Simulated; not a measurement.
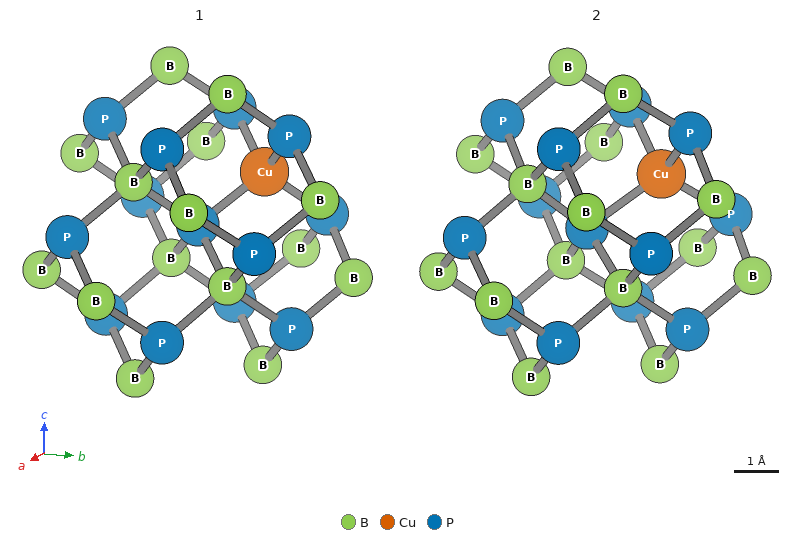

Two geometries of a defect cell of composition B31CuP32, drawn at one scale. One is the start of a relaxation, the other its converged end. The picture is a ball-and-stick view of the atoms within 4.2 Å of the atom that moves most (axes of the cell of the calculation (origin shifted)), seen slightly off an axis.

Method: DFT, PBEsol, PAW, plane waves. Set-up: plane-wave cutoff 420 eV; k-point mesh 1 × 1 × 1; mesh shifted by (0.25, 0.25, 0.25); no spin polarisation; atoms relaxed in a fixed cell; force threshold 0.03 eV/Å; at most 80 steps.

Which geometry has the lower energy?

Answer. Structure 2 is the relaxed one. The energy falls by 2.053 eV per cell of the calculation in 10 geometry steps. Largest force component: 3.6 eV/Å at the start, 0.025 eV/Å at the end. The largest moves, 0.19 Å, are those of P atoms. Largest moves by element: P 0.19 Å, B 0.13 Å, Cu 0.06 Å. The cell stays as it was. Among the contacts that change: Cu–P 1.934 → 2.116 Å, Cu–P 1.949 → 2.111 Å, Cu–P 2.018 → 2.179 Å, Cu–P 1.968 → 2.112 Å. Bond angles that change, for instance: B–P–Cu 106.3° → 99.0°, B–P–B 109.5° → 116.1°, P–B–P 109.8° → 105.2°.

Run time: the PBEsol relaxation behind this (64 atoms in its input) took 43 s (wall time) on 7 threads of Arm Neoverse V2. Command: `dft run in.yaml --threads 7 --pin off --max-ram 13300MiB --runs-dir r --events-out ev --progress --plain`. The host was shared, and the program was a development build.
